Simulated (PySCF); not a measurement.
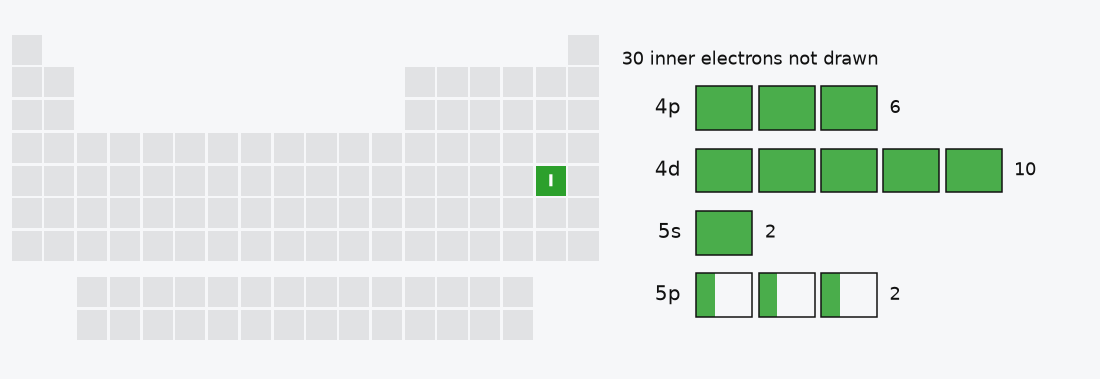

Figure 1. Left, the place of iodine in the periodic table; right, the outer shells of the nominal configuration: a box for each of the 2l + 1 orbitals, shaded by the share of the shell that is filled, with the electron count at the right.

Atomic calculation, with input and output: I³⁺

- system: I³⁺, configuration 1s2 2s2 2p6 3s2 3p6 3d10 4s2 4p6 4d10 5s2 5p2, multiplicity 3.
- method: unrestricted M06, aug-cc-pVTZ-PP with ECP28, scalar-relativistic core potential (PySCF)

### Input file
```python
from pyscf import gto, scf, dft, mp, cc
mol = gto.M(atom="I 0 0 0", charge=3, spin=2, symmetry="D2h",
            basis="aug-cc-pVTZ-PP",
            ecp="aug-cc-pVTZ-PP")
mf = dft.UKS(mol, xc="M06")
mf.irrep_nelec = {'Ag': (4, 4), 'B1g': (1, 1), 'B2g': (1, 1), 'B3g': (1, 1), 'B1u': (2, 1), 'B2u': (2, 1), 'B3u': (1, 1)}
mf.kernel()
```

The script is an equivalent of what the driver set up; the driver started from orbitals of its own, so the log can be shorter than this script's would be, and it computed the properties (radii, ⟨L²⟩, response) afterwards. It held the occupations shell by shell, which the script's counts by irreducible representation don't always enforce.

### Output (extracts)
```
damping factor = 0
level_shift factor = 0
DIIS = <class 'pyscf.scf.diis.CDIIS'>
diis_start_cycle = 1
diis_space = 10
diis_damp = 0
SCF conv_tol = 1e-09
SCF conv_tol_grad = None
number electrons alpha = 12  beta = 10
XC functionals = M06
    Y. Zhao and D. G. Truhlar.,  Theor. Chem. Acc. 120, 215 (2008)
    Y. Zhao and D. G. Truhlar.,  Theor. Chem. Acc. 120, 215 (2008)
cycle= 1 E= -293.5733544675  delta_E= -0.00391  |g|= 0.0165  |ddm|= 0.352
cycle= 2 E= -293.573408033196  delta_E= -5.36e-05  |g|= 0.00686  |ddm|= 0.052
cycle= 3 E= -293.573417021568  delta_E= -8.99e-06  |g|= 0.000468  |ddm|= 0.0103
cycle= 4 E= -293.573417096821  delta_E= -7.53e-08  |g|= 3.96e-05  |ddm|= 0.00122
cycle= 5 E= -293.573417097745  delta_E= -9.23e-10  |g|= 2.43e-06  |ddm|= 0.000132
converged SCF energy = -293.573417097745  <S^2> = 2.0009408  2S+1 = 3.0006271
```

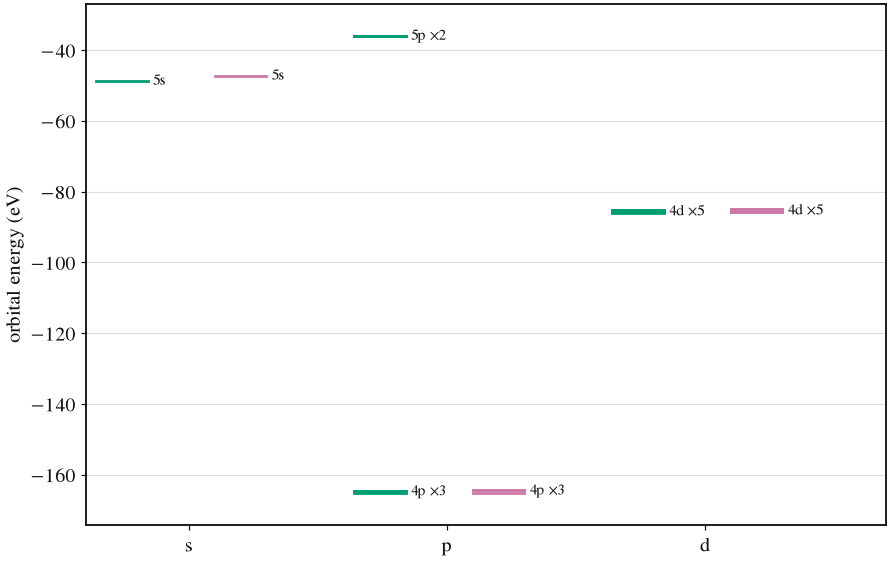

Figure 2. Orbital energies of the mean field, from the top down to −165.3 eV, by angular momentum, α spin at the left of each column and β at the right; ×n counts the orbitals under one label. The highest filled orbital is 5p α at −36.1 eV, the lowest empty one p α at −33.7 eV.

### Key numbers

- outcome: converged
- total energy (valence electrons, under a core potential): −293.573417 hartree
- ⟨S²⟩: 2.001
- ⟨L²⟩: 2.00
- SCF iterations: 5
- hardware: 1 CPU thread, shared host
- CPU time: 2.2 s (integrals apart)
